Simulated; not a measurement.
# Ionisation potential and electron affinity of HfS2 (1T monolayer), part 2 of 2

Aim: where the band edges of HfS2 (1T monolayer) lie below the vacuum, level by level.

Density functionals and G0W0, plane waves, PAW, Coulomb interaction cut off across the vacuum. Known limits of the many-body steps: not at the basis limit; coarse mesh for a sheet; no spin-orbit coupling.

So far. Step 5 (G0W0@PBE, 163 bands, 6×6×1 mesh): The gap on the mesh goes from 1.32 eV to 2.43 eV, a correction of +1.12 eV. Between the two edge states, bare exchange in place of the xc potential would open the gap by 6.66 eV, and correlation takes back 5.54 eV. Step 6 (G0W0@PBE, 427 bands, 6×6×1 mesh): Against the run with 6×6×1 mesh, 144 empty bands, screening to 33 eV, the gap moves by +0.05 eV.

### 7. G0W0@PBE, 898 bands, 6×6×1 mesh

Level of this step: G0W0 on PBE, plane waves, PAW.

input.yaml

```yaml
crystal:
  lattice:
    - [3.6556486985, 0.0, 0.0]
    - [-1.8278243492, 3.1658846402, 0.0]
    - [0.0, 0.0, 29.0]
  atoms:
    - { symbol: Hf, position: [0.0, 0.0, 0.5] }
    - { symbol: S, position: [0.3333333333, 0.6666666667, 0.549798938] }
    - { symbol: S, position: [0.6666666667, 0.3333333333, 0.450201062] }
  periodic: [true, true, false]
kpoints:
  mp_grid: { grid: [6, 6, 1] }
hamiltonian:
  xc: pbe
scf:
  occupations: { method: fixed }
  convergence: { dr2_threshold: 1.0e-10 }
gw:
  n_empty_bands: 879
  ecut_chi: 110.0
  qp_bands: [v2, c2]
  qp_kpoints: band_edges
  screening: { model: contour_deformation }
```

Command:

```bash
$ dft run input.yaml --threads 3 --pin off --max-ram 92160MiB --backend cuda --events-out ev --progress --plain --runs-dir out --devices 1 --max-vram 13GiB  # rebuilt from the run's record
```

Numbers of over 12 decimals in the logs are rounded to 6 here.

The program printed:

```text
GPUs: using 1 of 1 available (devices: 1).
[...]
GPU FFT provider: cuFFT
GPU libraries: cuBLAS 13.8.2, cuFFT 12.4.0, cuSOLVER 12.3.4
Crystal: 3 atoms, lattice volume = 335.627 Å³
Basis set: ecut = 420 eV, 6433 PW (Γ)
Bands: 23, of which v1, the nominal top of the filled ones, is band 19 counted from 1 (18 counted from 0)
Symmetry: 12 space group operations
[...]
k-points: 7 of 36
[...]
1    21     -3.5880   -11.1632    -4.6769   -16.4701  0.7156    -2.9426    -2.9581  root
[...]
6    18     -8.2093   -18.3240     2.4778   -15.1210  0.6774    -8.9575    -8.9345  root
     6    19     -8.1414   -18.0896     2.5768   -14.6820  0.6983    -9.0063    -8.9721  root
     6    20     -3.6401   -10.2412    -4.8844   -15.7625  0.7242    -2.9883    -3.0033  root
     6    21     -2.7858   -10.9791    -4.9976   -16.6104  0.7000    -2.1354    -2.1521  root
[key lines of the parts left out:]
SCF converged after 9 iterations
Free energy (F): -17530.195467 eV
Fermi energy:    -6.409948 eV
```

The job ended after 91 s (1 × NVIDIA H100 80GB HBM3 (shared by 6 runs) with 3 threads of AMD EPYC 7R13 (Zen 3), shared host; peak memory 2.9 GiB; 2.3 min of CPU time).

This step gave:

```yaml
bands_summed: 898
plane_waves_in_the_screening_matrix: 895
g0w0_gap_on_the_mesh: 2.573 eV
k_of_the_valence_top: 0, 0, 0
k_of_the_conduction_bottom: 0, -0.5, 0
starting_gap_on_the_mesh: 1.316 eV
least_direct_g0w0_gap_on_the_computed_points: 3.428 eV
```

Against the run with 6×6×1 mesh, 408 empty bands, screening to 66 eV, the gap moves by +0.09 eV.

### 8. G0W0@PBE, 1634 bands, 6×6×1 mesh

input.yaml: that of step 7 with these lines changed.

```diff
@@ -16,6 +16,5 @@
   occupations: { method: fixed }
-  convergence: { dr2_threshold: 1.0e-10 }
 gw:
-  n_empty_bands: 879
-  ecut_chi: 110.0
+  n_empty_bands: 1615
+  ecut_chi: 165.0
   qp_bands: [v2, c2]
```

The program printed:

```text
GPUs: using 1 of 1 available (devices: 1).
[...]
GPU FFT provider: cuFFT
GPU libraries: cuBLAS 13.8.2, cuFFT 12.4.0, cuSOLVER 12.3.4
Crystal: 3 atoms, lattice volume = 335.627 Å³
Basis set: ecut = 420 eV, 6433 PW (Γ)
Bands: 23, of which v1, the nominal top of the filled ones, is band 19 counted from 1 (18 counted from 0)
Symmetry: 12 space group operations
[...]
k-points: 7 of 36
[...]
1    21     -3.5875   -11.1632    -4.7823   -16.4701  0.7141    -3.0531    -3.0630  root
[...]
6    18     -8.2088   -18.3240     2.3644   -15.1210  0.6774    -9.0782    -9.0473  root
     6    19     -8.1409   -18.0895     2.4668   -14.6820  0.6974    -9.1267    -9.0816  root
     6    20     -3.6396   -10.2412    -4.9746   -15.7625  0.7233    -3.0824    -3.0930  root
     6    21     -2.7853   -10.9791    -5.1078   -16.6104  0.6991    -2.2493    -2.2619  root
[key lines of the parts left out:]
SCF converged after 6 iterations
Free energy (F): -17530.195467 eV
Fermi energy:    -6.409423 eV
```

It took 2.3 min on 1 × NVIDIA H100 80GB HBM3 (shared by 6 runs) with 3 threads; peak memory 5.8 GiB.

This step gave:

* bands summed: 1634
* plane waves in the screening matrix: 1597
* G0W0 gap on the mesh: 2.623 eV
* k of the valence top: 0, 0, 0
* k of the conduction bottom: 0, -0.5, 0
* starting gap on the mesh: 1.315 eV
* least direct G0W0 gap on the computed points: 3.475 eV

Against the run with 6×6×1 mesh, 879 empty bands, screening to 110 eV, the gap moves by +0.05 eV.

### 9. Edges on one scale

Energies in eV below the vacuum level of the top face. Times are wall times on 1 × NVIDIA H100 80GB HBM3 (shared by 6 runs) with 3 threads of AMD EPYC 7R13 (Zen 3), shared host, good to a factor of about two.

| level | mesh | ionisation potential | electron affinity | difference | time |
| --- | --- | --- | --- | --- | --- |
| PBE | 6×6×1 | 6.41 | 5.09 | 1.32 | 7.8 s |
| HSE06 | 6×6×1 | 7.07 | 4.90 | 2.17 | 27 s |
| PBE0 | 6×6×1 | 7.41 | 4.56 | 2.85 | 21 s |
| G0W0@PBE, 163 bands | 6×6×1 | 6.57 | 4.14 | 2.43 | 16 s |
| G0W0@PBE, 427 bands | 6×6×1 | 6.89 | 4.41 | 2.48 | 42 s |
| G0W0@PBE, 898 bands | 6×6×1 | 7.12 | 4.55 | 2.57 | 91 s |
| G0W0@PBE, 1634 bands | 6×6×1 | 7.27 | 4.64 | 2.62 | 2.3 min |

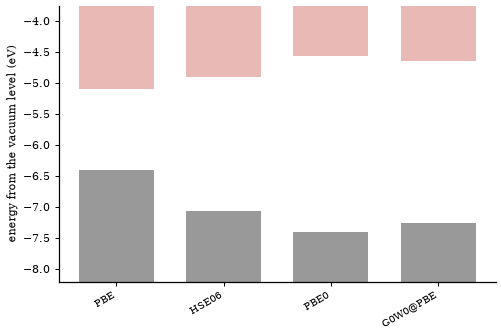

Valence (lower) and conduction (upper) bands against the vacuum level.

### 10. Results

| Property | Result |
| --- | --- |
| PBE | IP 6.41 eV, EA 5.09 eV |
| HSE06 | IP 7.07 eV, EA 4.90 eV |
| PBE0 | IP 7.41 eV, EA 4.56 eV |
| G0W0@PBE, 1634 bands (short of the band limit) | IP 7.27 eV, EA 4.64 eV |
| estimated G0W0 limit | IP 7.44 eV, EA 4.75 eV |
| known limits | not at the basis limit; coarse mesh for a sheet; no spin-orbit coupling |

In words: From 163 to 1634 bands the ionisation potential grows by +0.69 eV while the gap changes by +0.19 eV. A line in one over the bands estimates limits of 7.44 eV and 4.75 eV; the pair below gives 7.34 eV for the first, so the estimate is still climbing and is likely low. Against PBE, G0W0 at that limit moves the valence edge by −1.03 eV and the conduction edge by +0.34 eV. Absolute G0W0 levels, the valence edge above all, usually converge more slowly with bands than the gap, and all values hold for this one mesh. The mesh in the plane is coarse for a sheet; gap and any exciton binding can still move on denser ones. The many-body steps are scalar-relativistic: spin-orbit coupling is not in them.

[Paths, hosts, dates, memory and timing lines, banners, echoed tables and standing remarks are left out of the program output.]

[Logs are printed without paths, hosts, clocks, repeated set-up lines and the standing remarks that a program may print on its own settings, such as how far it seeks lower states.]

[Runs of the session that timed out or met a known fault of the program may be left out.]

[Cells called generated may have been cut or substituted from an entry of the Crystallography Open Database or the Materials Project.]

[Hosts, paths, dates, database ids (printed as entryN), source tags and the programs' standing remarks are cut or masked in the printed files.]
